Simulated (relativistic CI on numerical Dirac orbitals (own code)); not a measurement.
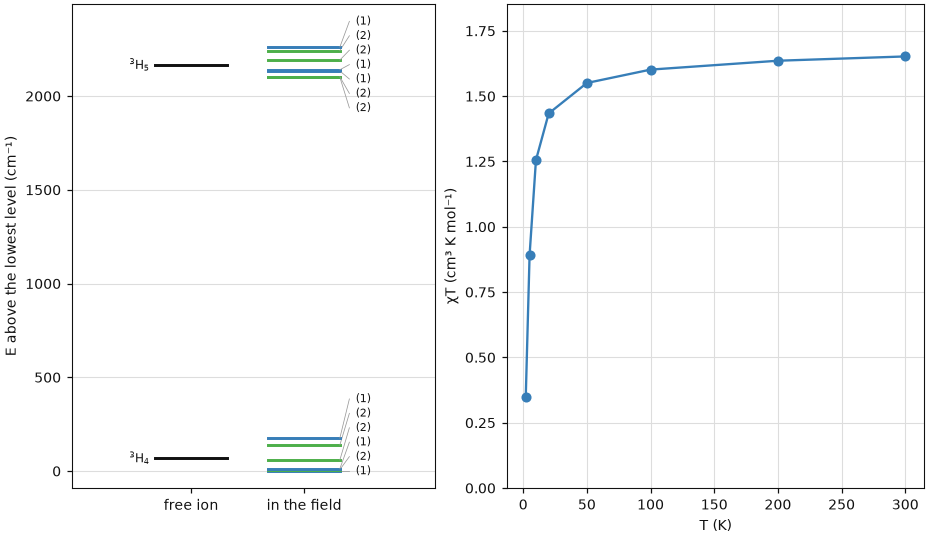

Levels and susceptibility of an f-shell ion of charge +3 in a field of D3h symmetry with B20 = 310, B40 = −370, B60 = −90, B66 = 50 cm⁻¹ (Wybourne parameters). Labels give the double-group representation and, in brackets, the degeneracy; the lowest 13 of 61 levels are drawn. Computed by Dirac CI, KLI exchange-only orbitals, Breit term, model QED, valence Slater integrals scaled by 0.75 (radial Dirac CI code). One open-shell configuration in a parametric field without covalency; powder susceptibility by Van Vleck's formula.

Question: Which ion is it? Describe its ground state.

Answer: Pr³⁺ (praseodymium, Z = 59), 4f². The free ion's lowest level is ³H₄. The ground level is a singlet, with total spin S = 0.98 and J = 4.00 (from expectation values). The next level lies at 7.5 cm⁻¹. The field lowers the ground state by 68 cm⁻¹ against the free ion. χT is 0.349 cm³ K mol⁻¹ at 2 K, 1.55 at 50 K and 1.65 at 300 K, an effective moment of 3.64 μB at room temperature.
